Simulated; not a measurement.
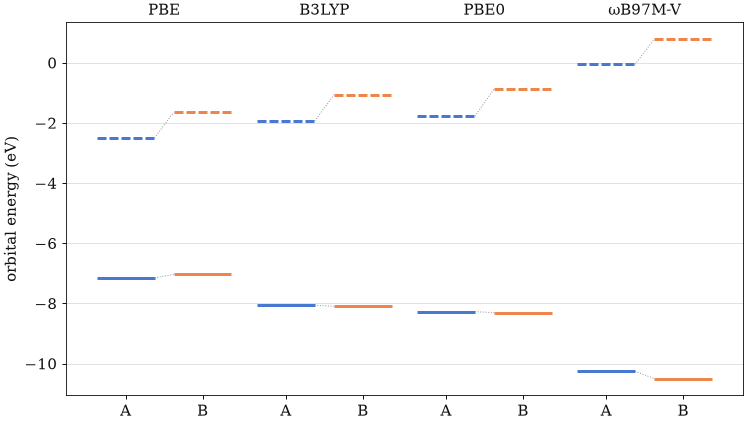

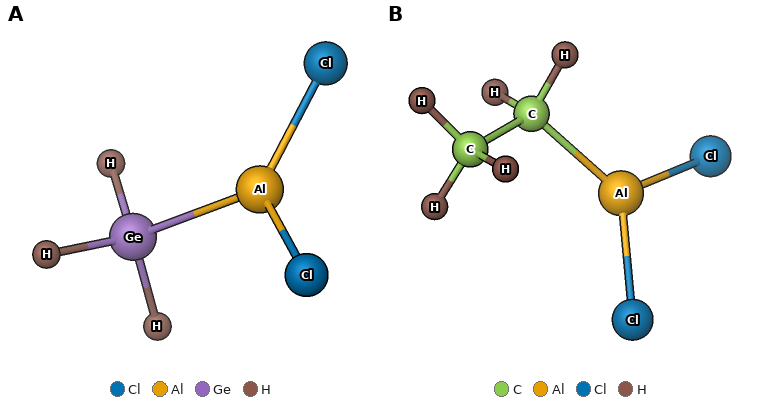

One change: A, AlGeH₃Cl₂ (SMILES [Cl][Al]([Cl])[GeH3]), becomes B, C₂H₅AlCl₂ (SMILES C[CH2][Al]([Cl])[Cl]). GeH₃ on Al is replaced by C₂H₅. HOMO (solid) and LUMO (dashed) computed in def2-TZVPP at PBE0-D4/def2-TZVP geometries, both minima by their frequencies, gas phase. Empty levels above zero depend strongly on the basis.

What does the change do to HOMO and LUMO?

PBE: the HOMO rises by 0.12 eV, the LUMO rises by 0.85 eV, and the separation goes from 4.66 to 5.39 eV. B3LYP: the HOMO falls by 0.03 eV, the LUMO rises by 0.86 eV, and the separation goes from 6.13 to 7.02 eV. PBE0: the HOMO falls by 0.03 eV, the LUMO rises by 0.91 eV, and the separation goes from 6.50 to 7.44 eV. ωB97M-V: the HOMO falls by 0.24 eV, the LUMO rises by 0.84 eV, and the separation goes from 10.21 to 11.28 eV.

Do the functionals agree on the effect?

Not on every direction; the HOMO shift lies between −0.24 and 0.12 eV and the LUMO shift between 0.84 and 0.91 eV, while the separations themselves differ by up to 5.9 eV between functionals.

Caveats: one conformer of each flexible molecule.
